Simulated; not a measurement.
Run report: CH7ClOSi, geometry relaxation (part 2 of 2)

The same run, continued: CH7ClOSi; RKS PBE0-D4/def2-TZVP. The geometry is a transition state displaced along its imaginary mode. The reaction was set up to form Si1–O7 and H2–H6 and to break Si1–H2 and H6–O7 (atoms counted from 1 in the order of the input); sticks are drawn by distance alone.

Geometry of the input (Å):
```
Si -0.4608  -0.5147  -1.1495
H  0.9933  -0.3540  -1.6592
H  -0.3100  -1.9568  -0.7491
H  -1.7546  -0.1259  -0.4120
Cl -1.1539  -0.1426  -3.0577
H  1.1591  0.3103  -0.3296
O  0.4425  0.5660  0.1118
C  0.3125  0.5573  1.5519
H  0.6945  1.4922  1.9473
H  -0.7558  0.4670  1.7707
H  0.8331  -0.2987  1.9753
```

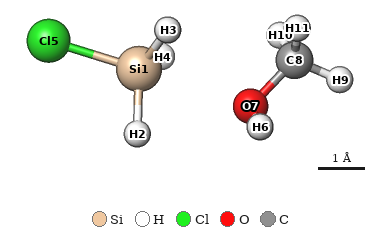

Figure 1. The geometry at step 13 of the log (ball-and-stick view, seen at a tilt; atoms are numbered from 1 in the order of the input).

### Trajectory as extended XYZ, continued
```
11
Properties=species:S:1:pos:R:3:forces:R:3 step=6 energy=-23590.22110
Si   -0.5628   -0.5104   -1.4697   -0.3309   0.0755  -0.3772
H     0.6752    0.0499   -2.0393    0.0352   0.0813   0.0008
H    -0.3659   -1.8347   -0.8307   -0.0051   0.0809   0.0057
H    -1.5010    0.3646   -0.7117    0.1369  -0.1206  -0.1983
Cl   -1.6199   -0.8962   -3.2624    0.0500  -0.0769   0.3193
H     1.6531    0.3681    0.2246    0.3851  -0.0177  -0.0301
O     0.7053    0.4147    0.3140   -0.2766   0.0004   0.3054
C     0.3428    0.4956    1.6837   -0.0509  -0.0656  -0.1402
H     0.6119    1.4692    2.0976    0.0354   0.0235   0.0719
H    -0.7415    0.3846    1.7254    0.0323   0.0076   0.0067
H     0.8027   -0.3054    2.2685   -0.0114   0.0115   0.0358
11
Properties=species:S:1:pos:R:3:forces:R:3 step=7 energy=-23590.29214
Si   -0.6051   -0.5066   -1.5790   -0.0854  -0.0184  -0.0370
H     0.6100    0.1073   -2.1470    0.0035   0.0169  -0.0401
H    -0.3326   -1.7633   -0.8430   -0.0107   0.0375  -0.0404
H    -1.4707    0.4175   -0.8110    0.0091  -0.0363  -0.0926
Cl   -1.7329   -1.0605   -3.2500    0.0570   0.0079   0.1427
H     1.7487    0.3839    0.3463    0.1537  -0.0098  -0.0038
O     0.7934    0.4314    0.3710   -0.1540   0.0272   0.1319
C     0.3524    0.4871    1.7153   -0.0215  -0.0229  -0.0247
H     0.6183    1.4387    2.1872    0.0101  -0.0071  -0.0120
H    -0.7354    0.4019    1.6968    0.0462   0.0138  -0.0137
H     0.7539   -0.3373    2.3132   -0.0081  -0.0087  -0.0102
11
Properties=species:S:1:pos:R:3:forces:R:3 step=8 energy=-23590.23991 accepted=F
Si   -0.5942   -0.4776   -1.5754    0.2907   0.2732   0.0284
H     0.5577    0.1612   -2.2451    0.1133  -0.0053   0.1154
H    -0.2507   -1.6774   -0.8019    0.0445  -0.0590   0.2222
H    -1.4852    0.5024   -0.9411   -0.0536   0.0385   0.2581
Cl   -1.7153   -1.2126   -3.1214   -0.4112  -0.2803  -0.5732
H     1.7210    0.3789    0.3592   -0.1352   0.0280  -0.0425
O     0.7659    0.4886    0.4074    0.6784  -0.1889  -0.8930
C     0.3490    0.4526    1.7379    0.1071   0.2096   0.0932
H     0.7033    1.3514    2.2417   -0.0350   0.0184   0.4014
H    -0.7239    0.4813    1.6716   -0.5728  -0.0387   0.3631
H     0.6724   -0.4488    2.2670   -0.0261   0.0045   0.0269
11
Properties=species:S:1:pos:R:3:forces:R:3 step=9 energy=-23590.30281
Si   -0.6043   -0.4976   -1.5859   -0.0109   0.0086  -0.0236
H     0.5933    0.1231   -2.1871   -0.0012   0.0016  -0.0124
H    -0.2999   -1.7193   -0.8103   -0.0022   0.0073   0.0039
H    -1.4772    0.4469   -0.8583   -0.0018  -0.0115  -0.0155
Cl   -1.7403   -1.1452   -3.2072    0.0080  -0.0078   0.0273
H     1.7556    0.3985    0.3574   -0.0013  -0.0033  -0.0030
O     0.7999    0.4845    0.3759    0.0094   0.0202   0.0363
C     0.3495    0.4774    1.7167    0.0222  -0.0018   0.0140
H     0.6639    1.3808    2.2507   -0.0030  -0.0205  -0.0107
H    -0.7397    0.4557    1.6842   -0.0019   0.0065   0.0012
H     0.6990   -0.4047    2.2638   -0.0174   0.0006  -0.0175
11
Properties=species:S:1:pos:R:3:forces:R:3 step=10 energy=-23590.30685
Si   -0.6035   -0.4942   -1.5895    0.0146   0.0127  -0.0070
H     0.5815    0.1311   -2.2130   -0.0084  -0.0106   0.0018
H    -0.2750   -1.6875   -0.7803    0.0028   0.0084   0.0092
H    -1.4819    0.4610   -0.8845   -0.0081  -0.0037   0.0032
Cl   -1.7412   -1.2106   -3.1772    0.0013  -0.0060   0.0011
H     1.7581    0.4136    0.3611   -0.1138   0.0159  -0.0119
O     0.8048    0.5432    0.3777    0.1339  -0.0179   0.0560
C     0.3473    0.4721    1.7154    0.0010  -0.0076   0.0636
H     0.7075    1.3243    2.3088   -0.0517  -0.1170  -0.0699
H    -0.7436    0.5114    1.6734    0.0817   0.0025   0.0401
H     0.6461   -0.4646    2.2079   -0.0532   0.1235  -0.0863
11
Properties=species:S:1:pos:R:3:forces:R:3 step=11 energy=-23590.30974
Si   -0.5998   -0.4878   -1.5845    0.0070   0.0067   0.0045
H     0.5730    0.1431   -2.2263   -0.0108  -0.0164   0.0047
H    -0.2490   -1.6543   -0.7452    0.0019   0.0158   0.0070
H    -1.4934    0.4722   -0.9054    0.0063  -0.0037   0.0174
Cl   -1.7326   -1.2689   -3.1443    0.0083  -0.0021  -0.0091
H     1.7546    0.4213    0.3576   -0.1487   0.0352  -0.0277
O     0.8075    0.5948    0.3773    0.1925  -0.0584   0.0595
C     0.3440    0.4658    1.7094    0.0015   0.0100   0.0280
H     0.7466    1.2621    2.3516   -0.0654  -0.1220  -0.0723
H    -0.7421    0.5653    1.6651    0.0526  -0.0065   0.0734
H     0.5914   -0.5136    2.1446   -0.0453   0.1415  -0.0854
11
Properties=species:S:1:pos:R:3:forces:R:3 step=12 energy=-23590.31281
Si   -0.5914   -0.4836   -1.5660    0.0252   0.0192  -0.0086
H     0.5737    0.1432   -2.2248    0.0012  -0.0032   0.0194
H    -0.2297   -1.6386   -0.7156   -0.0017   0.0056   0.0094
H    -1.4884    0.4773   -0.8932   -0.0114  -0.0078   0.0007
Cl   -1.7151   -1.2889   -3.1200   -0.0128  -0.0101  -0.0018
H     1.7394    0.4245    0.3375   -0.1233   0.0410  -0.0203
O     0.7988    0.6274    0.3683    0.1799  -0.0615   0.0099
C     0.3365    0.4621    1.6957    0.0040   0.0084   0.0326
H     0.7685    1.2172    2.3654   -0.0497  -0.0839  -0.0468
H    -0.7450    0.5998    1.6635    0.0234  -0.0083   0.0594
H     0.5527   -0.5404    2.0891   -0.0348   0.1005  -0.0537
11
Properties=species:S:1:pos:R:3:forces:R:3 step=13 energy=-23590.31357
Si   -0.5745   -0.4652   -1.5257   -0.0339  -0.0120   0.0156
H     0.5867    0.1668   -2.1847   -0.0252  -0.0139  -0.0429
H    -0.2046   -1.5914   -0.6395    0.0040   0.0067  -0.0023
H    -1.5182    0.4822   -0.8972    0.0502   0.0199   0.0244
Cl   -1.6797   -1.3424   -3.0571    0.0284  -0.0070  -0.0203
H     1.7283    0.4300    0.3004   -0.1142   0.0516  -0.0211
O     0.8006    0.6841    0.3447    0.1098  -0.0691   0.0717
C     0.3254    0.4494    1.6585    0.0220  -0.0026   0.1227
H     0.8077    1.1200    2.3855   -0.0842  -0.1291  -0.1247
H    -0.7460    0.6621    1.6444    0.0859  -0.0277   0.0361
H     0.4743   -0.5957    1.9706   -0.0427   0.1831  -0.0592
11
Properties=species:S:1:pos:R:3:forces:R:3 step=14 energy=-23590.31615
Si   -0.5705   -0.4671   -1.5321   -0.0250  -0.0067   0.0113
H     0.5798    0.1527   -2.2217    0.0060   0.0115   0.0188
H    -0.1884   -1.5873   -0.6433    0.0005   0.0046  -0.0060
H    -1.4891    0.4947   -0.8874   -0.0015  -0.0203  -0.0379
Cl   -1.6798   -1.3566   -3.0543    0.0001   0.0109   0.0200
H     1.7114    0.4377    0.2948   -0.0523   0.0395   0.0017
O     0.7868    0.6961    0.3510    0.0750  -0.0475   0.0385
C     0.3207    0.4504    1.6661    0.0139  -0.0068   0.0607
H     0.8199    1.1002    2.3971   -0.0502  -0.0740  -0.0848
H    -0.7467    0.6784    1.6692    0.0587  -0.0141   0.0115
H     0.4558   -0.5991    1.9605   -0.0253   0.1029  -0.0338
11
Properties=species:S:1:pos:R:3:forces:R:3 step=15 energy=-23590.31719
Si   -0.5780   -0.4779   -1.5401    0.0043  -0.0093   0.0136
H     0.5883    0.1444   -2.2005   -0.0076  -0.0032  -0.0055
H    -0.2156   -1.5940   -0.6385    0.0001   0.0039  -0.0033
H    -1.5132    0.4850   -0.9248    0.0016   0.0029  -0.0018
Cl   -1.6568   -1.3715   -3.0800    0.0015   0.0000  -0.0034
H     1.7058    0.5058    0.2909    0.0062  -0.0230  -0.0020
O     0.7654    0.6896    0.3521   -0.0034   0.0522   0.0107
C     0.3286    0.4467    1.6762    0.0072   0.0009  -0.0041
H     0.8753    1.0605    2.3994   -0.0103  -0.0091  -0.0177
H    -0.7254    0.7207    1.7163    0.0013  -0.0043  -0.0004
H     0.4257   -0.6093    1.9488   -0.0009  -0.0110   0.0139
11
Properties=species:S:1:pos:R:3:forces:R:3 step=16 energy=-23590.31773
Si   -0.5816   -0.4778   -1.5393    0.0126   0.0137   0.0016
H     0.5848    0.1342   -2.2087   -0.0041  -0.0025  -0.0040
H    -0.2140   -1.5763   -0.6182   -0.0008   0.0054  -0.0004
H    -1.5083    0.4991   -0.9328   -0.0002  -0.0043  -0.0027
Cl   -1.6645   -1.3932   -3.0622    0.0052   0.0023   0.0118
H     1.7157    0.5102    0.2971    0.0175  -0.0088   0.0038
O     0.7839    0.7322    0.3605   -0.0537  -0.0184   0.0064
C     0.3273    0.4433    1.6694    0.0196   0.0132  -0.0106
H     0.8633    1.0333    2.4190    0.0014  -0.0020   0.0085
H    -0.7273    0.7164    1.7045    0.0053  -0.0058  -0.0081
H     0.4205   -0.6212    1.9107   -0.0027   0.0073  -0.0062
11
Properties=species:S:1:pos:R:3:forces:R:3 step=17 energy=-23590.31808
Si   -0.5754   -0.4707   -1.5346    0.0027  -0.0006   0.0270
H     0.5868    0.1436   -2.2091   -0.0019   0.0005  -0.0055
H    -0.2043   -1.5708   -0.6169   -0.0024  -0.0010  -0.0065
H    -1.5063    0.5012   -0.9268   -0.0003  -0.0007  -0.0061
Cl   -1.6611   -1.3903   -3.0530    0.0002  -0.0006  -0.0061
H     1.7073    0.4926    0.2890   -0.0012   0.0002  -0.0013
O     0.7759    0.7178    0.3538    0.0008  -0.0015   0.0148
C     0.3247    0.4423    1.6672    0.0064   0.0016   0.0051
H     0.8615    1.0419    2.4097   -0.0080  -0.0117  -0.0141
H    -0.7307    0.7124    1.7015    0.0072  -0.0046  -0.0001
H     0.4215   -0.6197    1.9192   -0.0036   0.0184  -0.0073
11
Properties=species:S:1:pos:R:3:forces:R:3 step=18 energy=-23590.31815
Si   -0.5744   -0.4704   -1.5308   -0.0002   0.0001  -0.0011
H     0.5864    0.1447   -2.2071   -0.0009  -0.0008   0.0005
H    -0.2038   -1.5715   -0.6144   -0.0004   0.0007  -0.0004
H    -1.5079    0.5007   -0.9260    0.0003  -0.0013  -0.0002
Cl   -1.6573   -1.3909   -3.0519    0.0018   0.0012   0.0022
H     1.7060    0.4928    0.2867   -0.0002   0.0000  -0.0013
O     0.7751    0.7197    0.3528    0.0005   0.0000  -0.0001
C     0.3244    0.4423    1.6656    0.0014   0.0010   0.0044
H     0.8642    1.0372    2.4088   -0.0008  -0.0010  -0.0015
H    -0.7298    0.7158    1.7021   -0.0005   0.0004  -0.0008
H     0.4172   -0.6203    1.9141   -0.0007  -0.0004  -0.0016
11
Properties=species:S:1:pos:R:3:forces:R:3 step=19 energy=-23590.31815
Si   -0.5738   -0.4700   -1.5295    0.0000   0.0007  -0.0013
H     0.5868    0.1450   -2.2062   -0.0007  -0.0007  -0.0001
H    -0.2030   -1.5703   -0.6123    0.0006   0.0003   0.0009
H    -1.5081    0.5010   -0.9258   -0.0005  -0.0006  -0.0001
Cl   -1.6557   -1.3927   -3.0498    0.0006   0.0006   0.0004
H     1.7050    0.4936    0.2851    0.0000   0.0002  -0.0005
O     0.7745    0.7220    0.3524    0.0006  -0.0005  -0.0021
C     0.3240    0.4419    1.6646   -0.0008   0.0003   0.0032
H     0.8659    1.0330    2.4091    0.0008   0.0008   0.0008
H    -0.7295    0.7182    1.7026   -0.0007   0.0009  -0.0008
H     0.4139   -0.6217    1.9097    0.0000  -0.0020  -0.0006
11
Properties=species:S:1:pos:R:3:forces:R:3 step=20 energy=-23590.31816
Si   -0.5735   -0.4697   -1.5288    0.0008   0.0012  -0.0021
H     0.5864    0.1454   -2.2066    0.0006   0.0007   0.0015
H    -0.2015   -1.5681   -0.6098   -0.0005  -0.0013  -0.0004
H    -1.5092    0.5010   -0.9268    0.0000   0.0004   0.0010
Cl   -1.6538   -1.3951   -3.0485   -0.0009  -0.0015   0.0001
H     1.7041    0.4943    0.2839    0.0002  -0.0001   0.0004
O     0.7740    0.7238    0.3523   -0.0001   0.0007  -0.0027
C     0.3237    0.4416    1.6643   -0.0020  -0.0006   0.0012
H     0.8685    1.0284    2.4100    0.0010   0.0007   0.0011
H    -0.7287    0.7216    1.7040    0.0005   0.0004  -0.0003
H     0.4100   -0.6232    1.9059    0.0003  -0.0006   0.0002
```

### Key numbers

| quantity | value |
| --- | --- |
| outcome | converged |
| total energy | −23590.3182 eV |
| mean-field energy | −23590.1609 eV |
| dispersion energy | −0.1573 eV |
| SCF solution under orbital rotations | stable |
| largest force (length of the vector) at the end | 0.003 eV/Å |
| dipole moment | 4.32 D |
| wall time | 54 s (CPU time 3.3 min) |
| peak memory | 0.42 GiB |

Hardware used: 4 threads of Arm Neoverse V1. The host was shared with other jobs. The program was a development build.
